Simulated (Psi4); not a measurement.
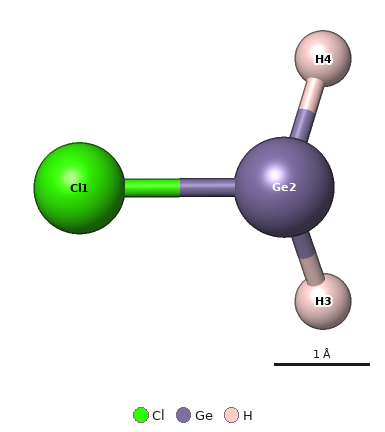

Figure 1. The structure (ball-and-stick view, seen at a tilt; atoms are numbered from 1 in the order of the input). Sticks mark near contacts. Bond lengths as drawn: Cl–Ge 2.16 Å and Ge–H 1.55 Å.

Single-point calculation, with input and output: GeH$_{2}$Cl (charge +1)

GeH$_{2}$Cl, charge +1, computed with wB97M-V/def2-TZVPP, RKS (Psi4 1.11).

The geometry is that of the parent species in another charge or spin state. The geometry comes from this level: PBE0-D4/def2-TZVP.

**Input (clgeh2.py)**
```python
import psi4

psi4.set_memory('1600 MB')
psi4.set_num_threads(1)
psi4.core.set_output_file('run.log', False)

m = psi4.geometry("""
1 1
Cl
Ge 1 2.155923
H 2 1.546053 1 106.80676
H 2 1.545981 3 112.30224 1 -116.77052
units angstrom
symmetry c1
no_reorient
no_com
""")

options = {'basis': 'def2-TZVPP', 'puream': True, 'e_convergence': 1e-09, 'd_convergence': 1e-08, 'scf_type': 'pk', 'dft_radial_points': 99, 'dft_spherical_points': 590}
psi4.set_options(options)

e = psi4.energy("wb97m-v", molecule=m)
print(f'wb97m-v energy: {e:.10f} Eh')
for k, v in sorted(psi4.core.scalar_variables().items()):
    print(f'{k:45s} {v:18.10f}')
```

Machine: 1 thread of Intel Xeon (Granite Rapids), 64 GiB of memory available, shared host.

Command:
```bash
python clgeh2.py
```

**Log**
```
=> Loading Basis Set <=

    Name: DEF2-TZVPP
    Role: ORBITAL
    Keyword: BASIS

         ---------------------------------------------------------
                                   SCF
                              RKS Reference
                        1 Threads,   1525 MiB Core
         ---------------------------------------------------------

  ==> Geometry <==

    Molecular point group: c1
    Full point group: C1

    Geometry (in Angstrom), charge = 1, multiplicity = 1:

       Center              X                  Y                   Z               Mass
    ------------   -----------------  -----------------  -----------------  -----------------
         CL          -0.011604635653     0.006652805114    -1.484279924870    34.968852682000
         GE          -0.011604635653     0.006652805114     0.671643075130    73.921177761000
         H           -0.011604635653    -1.473361143437     1.118676173349     1.007825032230
         H            1.265422599168     0.754561621501     1.118734895965     1.007825032230

  Running in c1 symmetry.

  Rotational constants: A =      3.85721  B =      0.14790  C =      0.14500 [cm^-1]
  Rotational constants: A = 115636.28480  B =   4433.91918  C =   4347.12852 [MHz]
  Nuclear repulsion =  161.647306557156270

  Charge       = 1
  Multiplicity = 1
  Electrons    = 50
  Nalpha       = 25
  Nbeta        = 25

  ==> Algorithm <==

  SCF Algorithm Type is PK.
  DIIS enabled.
  MOM disabled.
  Fractional occupation disabled.
  Guess Type is SAD.
  Energy threshold   = 1.00e-09
  Density threshold  = 1.00e-08
  Integral threshold = 1.00e-12

  ==> Primary Basis <==

  Basis Set: DEF2-TZVPP
    Blend: DEF2-TZVPP
    Number of shells: 42
    Number of basis functions: 118
    Number of Cartesian functions: 133
    Spherical Harmonics?: true
    Max angular momentum: 3

  ==> DFT Potential <==

   => LibXC <=

    Version 7.1.2

   => Composite Functional: WB97M-V <=

    wB97M-V Hyb-GGA Exchange-Correlation Functional

    Deriv               =              1
    GGA                 =           TRUE
    Meta                =           TRUE

    Exchange Hybrid     =           TRUE
    MP2 Hybrid          =          FALSE

   => Exchange-Correlation Functionals <=

    1.0000   wB97M-V exchange-correlation functional

   => Exact (HF) Exchange <=

    0.8500            HF,LR [omega = 0.3000]
    0.1500               HF

   => LibXC Density Thresholds  <==

    XC_HYB_MGGA_XC_WB97M_V:  1.00E-13

   => VV10 Non-Local Parameters <=

    VV10 B              =     6.0000E+00
    VV10 C              =     1.0000E-02

   => Molecular Quadrature <=

    Radial Scheme          =       TREUTLER
    Pruning Scheme         =           NONE
    Nuclear Scheme         =       TREUTLER

    Blocking Scheme        =         OCTREE
    BS radius alpha        =              1
    Pruning alpha          =              1
    Radial Points          =             99
    Spherical Points       =            590
    Total Points           =         219887
    Total Blocks           =           1649
    Max Points             =            256
    Max Functions          =            115
    Weights Tolerance      =       1.00E-15

  ==> Integral Setup <==

  Using in-core PK algorithm.
   Calculation information:
      Number of atoms:                   4
      Number of AO shells:              42
      Number of primitives:             81
      Number of atomic orbitals:       133
      Number of basis functions:       118

      Integral cutoff                 1.00e-12
      Number of threads:                 1

  Performing in-core PK
  Using 73952193 doubles for integral storage.
  We computed 358112 shell quartets total.
  Whereas there are 408156 unique shell quartets.

  Computing range-separated integrals for PK
  We computed 358112 wK shell quartets total.
  Whereas there are 408156 wK unique shell quartets.

  ==> DiskJK: Disk-Based J/K Matrices <==

    J tasked:                  Yes
    K tasked:                  Yes
    wK tasked:                 Yes
    Omega:               3.000E-01
    Memory [MiB]:             1029
    Schwarz Cutoff:          1E-12

  Cached 7.7% of DFT collocation blocks in 0.107 [GiB].

  Minimum eigenvalue in the overlap matrix is 6.3323297845E-03.
  Reciprocal condition number of the overlap matrix is 1.4143030120E-03.
    Using symmetric orthogonalization.

  ==> Pre-Iterations <==

  SCF Guess: Superposition of Atomic Densities via on-the-fly atomic UHF (no occupation information).

   -------------------------
    Irrep   Nso     Nmo
   -------------------------
     A        118     118
   -------------------------
    Total     118     118
   -------------------------

  ==> Iterations <==

                        Total Energy        Delta E     RMS |[F,P]|

   @RKS iter SAD: -2534.71530260480995   -2.53472e+03   0.00000e+00
   @RKS iter   1: -2536.49058118559560   -1.77528e+00   2.51854e-02 DIIS/ADIIS
   @RKS iter   2: -2535.34648017802920    1.14410e+00   3.80941e-02 DIIS/ADIIS
   @RKS iter   3: -2537.92368468895756   -2.57720e+00   1.67240e-03 DIIS/ADIIS
   @RKS iter   4: -2537.93396947523252   -1.02848e-02   6.46587e-04 DIIS/ADIIS
   @RKS iter   5: -2537.93742700531584   -3.45753e-03   1.53956e-04 DIIS/ADIIS
   @RKS iter   6: -2537.93771772130094   -2.90716e-04   5.04921e-05 DIIS
   @RKS iter   7: -2537.93782794377876   -1.10222e-04   2.09525e-05 DIIS
   @RKS iter   8: -2537.93784524640068   -1.73026e-05   7.11777e-06 DIIS
   @RKS iter   9: -2537.93784760142307   -2.35502e-06   1.71332e-06 DIIS
   @RKS iter  10: -2537.93784772417621   -1.22753e-07   3.97981e-07 DIIS
   @RKS iter  11: -2537.93784772850267   -4.32647e-09   1.37051e-07 DIIS
   @RKS iter  12: -2537.93784772891922   -4.16549e-10   4.68433e-08 DIIS
   @RKS iter  13: -2537.93784772901427   -9.50422e-11   1.47740e-08 DIIS
   @RKS iter  14: -2537.93784772902291   -8.64020e-12   3.33808e-09 DIIS
  Energy and wave function converged.

  ==> Post-Iterations <==

   Electrons on quadrature grid:
      Ntotal   =   49.9999998790 ; deviation = -1.210e-07

    Orbital Energies [Eh]
    ---------------------

    Doubly Occupied:

       1A   -399.671338     2A   -102.115210     3A    -50.396620
       4A    -44.803354     5A    -44.799940     6A    -44.798682
       7A     -9.885204     8A     -7.588622     9A     -7.583578
      10A     -7.581064    11A     -6.729345    12A     -4.871162
      13A     -4.861309    14A     -4.857523    15A     -1.662568
      16A     -1.661264    17A     -1.658231    18A     -1.650768
      19A     -1.650689    20A     -1.174961    21A     -0.915899
      22A     -0.723966    23A     -0.710185    24A     -0.662203
      25A     -0.639901

    Virtual:

      26A     -0.335355    27A     -0.167661    28A     -0.120802
      29A     -0.102300    30A     -0.005178    31A      0.025454
      32A      0.034728    33A      0.058323    34A      0.073640
      35A      0.086412    36A      0.136501    37A      0.189592
      38A      0.192364    39A      0.226554    40A      0.247249
      41A      0.257895    42A      0.270877    43A      0.289345
      44A      0.335931    45A      0.366275    46A      0.401991
      47A      0.437468    48A      0.457631    49A      0.507347
      50A      0.621350    51A      0.659740    52A      0.668744
      53A      0.715829    54A      0.729507    55A      0.770177
      56A      0.778362    57A      0.861686    58A      0.908560
      59A      0.954968    60A      1.028358    61A      1.032429
      62A      1.052177    63A      1.122686    64A      1.161756
      65A      1.173033    66A      1.298624    67A      1.302852
      68A      1.619254    69A      1.622005    70A      1.702134
      71A      1.722669    72A      1.733861    73A      1.953165
      74A      1.953599    75A      1.970761    76A      1.971545
      77A      2.080845    78A      2.089487    79A      2.093511
      80A      2.145505    81A      2.153117    82A      2.215559
      83A      2.229061    84A      2.356218    85A      2.441991
      86A      2.447959    87A      2.542297    88A      2.579624
      89A      2.619221    90A      2.989270    91A      3.043069
      92A      3.051745    93A      3.117465    94A      3.248122
      95A      3.307316    96A      3.325236    97A      3.379901
      98A      3.516389    99A      3.544141   100A      3.559970
     101A      3.715232   102A      3.741567   103A      3.770228
     104A      3.815424   105A      4.109630   106A      4.227867
     107A      4.550192   108A      4.738647   109A      5.972775
     110A      7.929501   111A      7.934458   112A      8.003556
     113A      8.025834   114A      8.044720   115A     10.649398
     116A     10.663617   117A     10.918943   118A     24.893723

    Final Occupation by Irrep:
              A
    DOCC [    25 ]
    NA   [    25 ]
    NB   [    25 ]

  @RKS Final Energy: -2537.93784772902291

   => Energetics <=

    Nuclear Repulsion Energy =            161.6473065571562699
    One-Electron Energy =               -3839.2252690482287107
    Two-Electron Energy =                1224.5176459398733186
    DFT Exchange-Correlation Energy =     -85.0877231014232365
    Empirical Dispersion Energy =           0.0000000000000000
    VV10 Nonlocal Energy =                  0.2101919235994384
    Total Energy =                      -2537.9378477290233604

Computation Completed

Properties will be evaluated at   0.000000,   0.000000,   0.000000 [a0]

Properties computed using the SCF density matrix

 Multipole Moments:

 ------------------------------------------------------------------------------------
     Multipole            Electronic (a.u.)      Nuclear  (a.u.)        Total (a.u.)
 ------------------------------------------------------------------------------------

 L = 1.  Multiply by 2.5417464519 to convert [e a0] to [Debye]
 Dipole X            :         -1.3860388            1.2948230           -0.0912158
 Dipole Y            :          0.7945974           -0.7423072            0.0522901
 Dipole Z            :          4.1101352           -2.8398223            1.2703129
 Magnitude           :                                                    1.2746566

 ------------------------------------------------------------------------------------

	total time  =         48 seconds =       0.80 minutes
```

**Standard output**
```
wb97m-v energy: -2537.9378477290 Eh
CURRENT ENERGY                                  -2537.9378477290
CURRENT REFERENCE ENERGY                        -2537.9378477290
DD SOLVATION ENERGY                                 0.0000000000
DFT FUNCTIONAL TOTAL ENERGY                     -2537.9378477290
DFT TOTAL ENERGY                                -2537.9378477290
DFT VV10 ENERGY                                     0.2101919236
DFT XC ENERGY                                     -85.0877231014
GRID ELECTRONS ALPHA                               24.9999999395
GRID ELECTRONS BETA                                24.9999999395
GRID ELECTRONS TOTAL                               49.9999998790
NUCLEAR REPULSION ENERGY                          161.6473065572
ONE-ELECTRON ENERGY                             -3839.2252690482
PCM POLARIZATION ENERGY                             0.0000000000
PE ENERGY                                           0.0000000000
SCF ITERATION ENERGY                            -2537.9378477290
SCF ITERATIONS                                     14.0000000000
SCF TOTAL ENERGY                                -2537.9378477290
TWO-ELECTRON ENERGY                              1224.5176459399
XC GRID RADIAL POINTS                              99.0000000000
XC GRID SPHERICAL POINTS                          590.0000000000
XC GRID TOTAL POINTS                           219887.0000000000
```

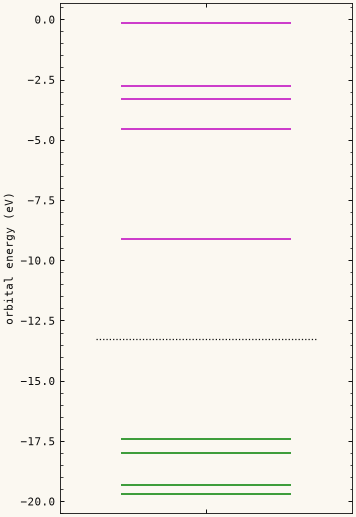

Figure 2. Orbital energies near the frontier; the dotted line parts filled from empty levels, and levels within 0.02 eV of each other stand side by side. Highest filled −17.41 eV, lowest empty −9.13 eV, 8.28 eV apart.

**Key numbers**

| quantity | value |
| --- | --- |
| outcome | converged |
| total energy | −2537.937848 hartree |
| basis functions | 118 |
| HOMO | −17.41 eV |
| LUMO | −9.13 eV |
| wall time | 48 s |
| peak memory | 0.91 GiB |
